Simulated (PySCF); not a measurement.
C5H5Al: NMR shielding calculation

System: C5H5Al.
Method: GIAO PBE0/pcSseg-1 NMR shielding, non-relativistic, gas phase (PySCF 2.14.0).

The geometry comes from this level: GFN2-xTB, MD frame at 250 fs, 600 K. It belongs to a series of runs on one base structure; here: MD frame at 250 fs, 600 K. Figures and captions count atoms from 1; the log counts them from 0 in places.

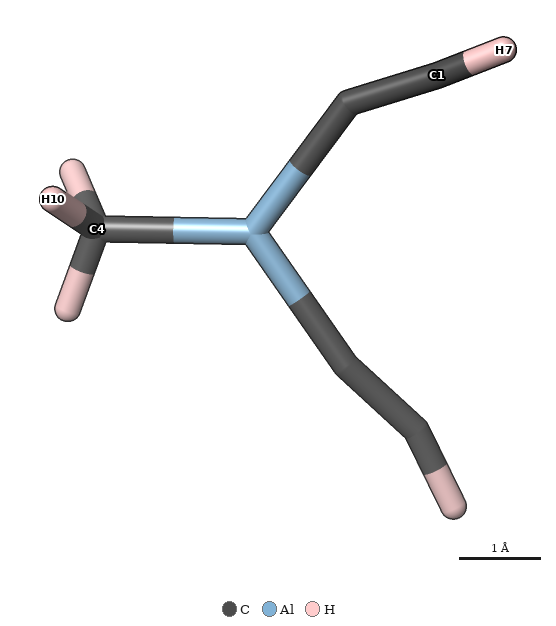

Fig. 1: The structure as given in the input (stick view, seen at a tilt; atoms are numbered from 1 in the order of the input). Sticks mark near contacts.

## Results in brief

- outcome: converged
- total energy: −435.441290 hartree
- HOMO: −7.74 eV
- LUMO: −1.74 eV
- dipole moment: 1.28 D
- isotropic shielding, C: 68.9 to 195.9 ppm
- isotropic shielding, Al: 377.9 ppm
- isotropic shielding, H: 28.5 to 32.5 ppm
- hardware: 1 CPU thread, shared host
- wall time: 31 s
- peak memory: 0.63 GiB

## The input
```
{"job": {"kind": "nmr", "xc": "PBE0", "basis": "pcSseg-1", "pop": false}, "charge": 0, "multiplicity": 1}
C      2.063700     1.166700     0.359800
C      0.862800     0.999700     0.108600
Al    -0.662900    -0.401500    -0.125500
C     -2.580600    -0.031500    -0.076400
C      0.165800    -2.259900    -0.262700
C      0.843600    -3.230700    -0.564300
H      2.982200     1.361000     0.598800
H     -3.147300    -0.961400    -0.211300
H     -2.874600     0.659600    -0.863300
H     -2.925900     0.494600     0.803600
H      1.097400    -4.262700    -0.777000
```

The first line tells a small driver script what to run in PySCF; the rest is the geometry in Å.

Launched with:
```bash
OMP_NUM_THREADS=1 python <driver script> task.json out
```

## What the program printed
```
coarse grid: 10160 points
cycle   1  E = -435.3168787651  dE =  3.309e-01  |g| = 5.579e-01  |ddm| = 3.111e+00
cycle   2  E = -435.3088162991  dE =  8.062e-03  |g| = 5.830e-01  |ddm| = 1.200e+00
cycle   3  E = -435.4017406102  dE = -9.292e-02  |g| = 5.921e-02  |ddm| = 5.924e-01
cycle   4  E = -435.4017941178  dE = -5.351e-05  |g| = 5.685e-02  |ddm| = 7.124e-02
cycle   5  E = -435.4026302217  dE = -8.361e-04  |g| = 6.767e-03  |ddm| = 4.052e-02
cycle   6  E = -435.4026388935  dE = -8.672e-06  |g| = 3.871e-03  |ddm| = 7.745e-03
cycle   7  E = -435.4026422640  dE = -3.371e-06  |g| = 1.379e-03  |ddm| = 3.258e-03
final grid: 94792 points
cycle   8  E = -435.4412779494  dE = -1.578e-05  |g| = 6.655e-03  |ddm| = 1.854e-02
cycle   9  E = -435.4412648497  dE =  1.310e-05  |g| = 9.766e-03  |ddm| = 1.165e-02
cycle  10  E = -435.4412876568  dE = -2.281e-05  |g| = 2.861e-03  |ddm| = 7.550e-03
cycle  11  E = -435.4412897590  dE = -2.102e-06  |g| = 3.022e-04  |ddm| = 2.034e-03
cycle  12  E = -435.4412897774  dE = -1.836e-08  |g| = 1.595e-04  |ddm| = 3.308e-04
cycle  13  E = -435.4412897831  dE = -5.671e-09  |g| = 6.162e-05  |ddm| = 1.332e-04
cycle  14  E = -435.4412897840  dE = -9.277e-10  |g| = 1.302e-05  |ddm| = 4.896e-05
```

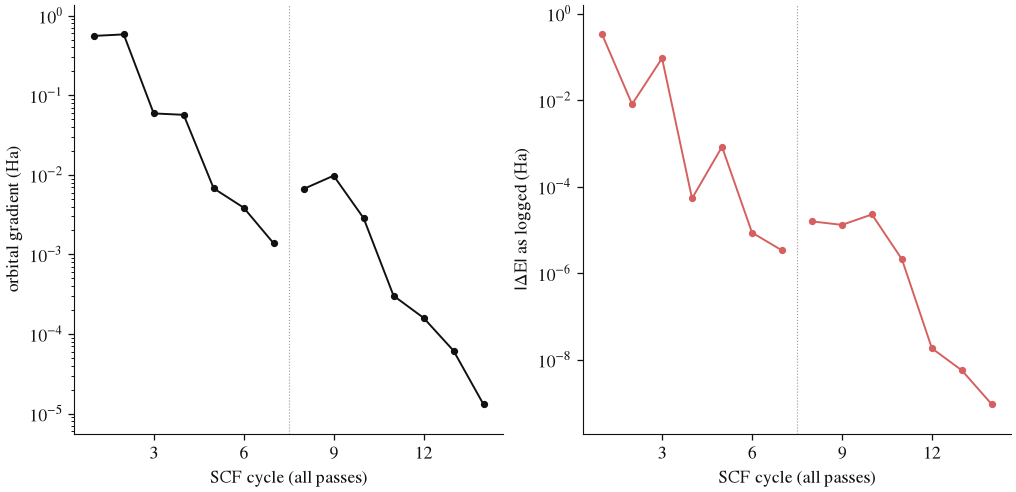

Fig. 2: Convergence of the self-consistent field: orbital gradient and size of the energy change against the SCF cycle. The dotted line marks the change from a coarse to the final integration grid. The first 7 cycles use a coarse grid, the final grid takes over at cycle 8, and the field converges after 14 cycles in all.

```
converged SCF energy = -435.4412897840

GIAO shielding tensors (ppm)
atom      isotropic    diamagn.    paramagn.     s11        s22        s33       span
  0 C       68.940     257.371    -188.432    -22.843    -17.439    247.101    269.944
  1 C       78.047     266.935    -188.888    -27.650    -18.274    280.065    307.715
  2 Al     377.897     795.806    -417.908    278.950    387.538    467.204    188.254
  3 C      195.901     250.876     -54.975    185.257    198.073    204.375     19.118
  4 C       76.917     264.406    -187.489    -33.030    -15.548    279.328    312.358
  5 C       80.789     260.334    -179.545    -14.837      3.138    254.067    268.904
  6 H       32.488      35.956      -3.468     26.711     27.134     43.619     16.908
  7 H       31.444      27.716       3.727     26.643     28.927     38.761     12.119
  8 H       31.872      29.074       2.799     27.665     28.622     39.330     11.665
  9 H       31.767      29.190       2.577     27.547     28.399     39.356     11.809
 10 H       28.484      29.617      -1.133     23.389     23.870     38.195     14.805
```

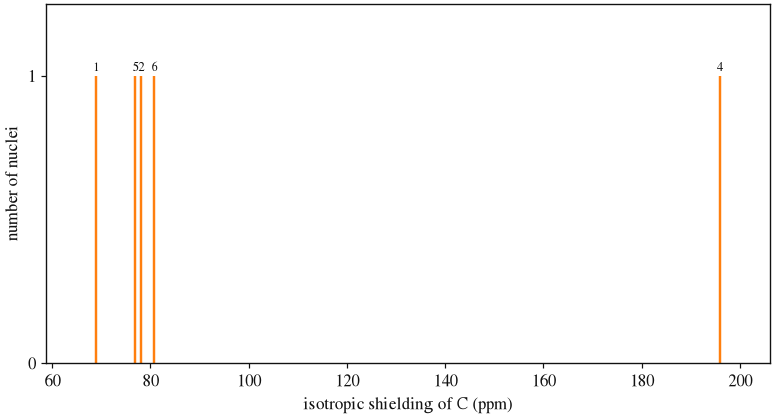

Fig. 3: Isotropic shieldings of the carbon nuclei in this fixed geometry, labelled by atom number; shielding grows to the right, so chemical shift grows to the left. The least shielded is C1 (68.9 ppm), the most shielded C4 (195.9 ppm).

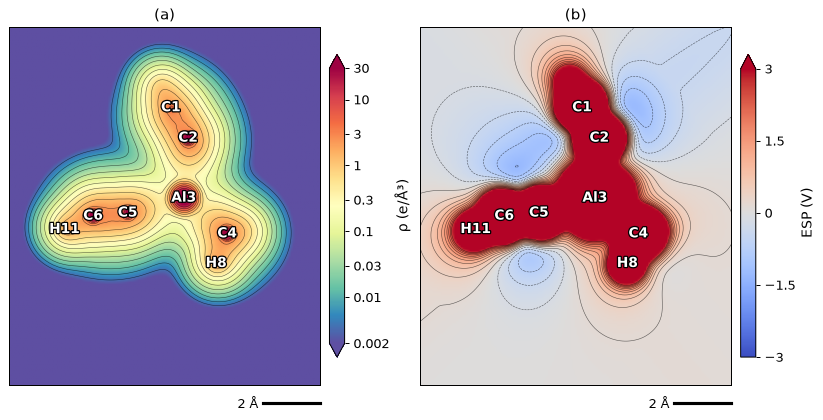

Fig. 4: (a) total electron density; (b) electrostatic potential on the plane of atoms Al3, C4 and H8. The section cuts through C, Al and H sites. C–C (1.22 Å): ρ is about 2.7 e/Å³ halfway. C–Al (1.95 Å): ρ is about 0.72 e/Å³ halfway. C–Al (2.04 Å): ρ at the midpoint is about 0.59 e/Å³.

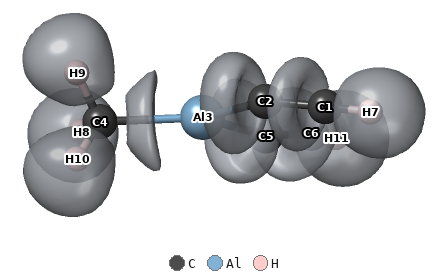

Fig. 5: Isosurface of the ELF at 0.8 (grey), seen from the side. Only the valence region is drawn (cores and ρ < 0.01 e/Å³ removed). Profiles from the grid: C–C (1.22 Å): the ELF peaks at about 0.85 between the atoms; a multiple bond by its length, whose ELF region spreads away from the axis. C–Al (1.95 Å): the ELF peaks at about 0.95 between the atoms, which marks a polar covalent bond.

Hardware used: one thread of Intel Xeon at 2.5 GHz. The machine was shared with other jobs.
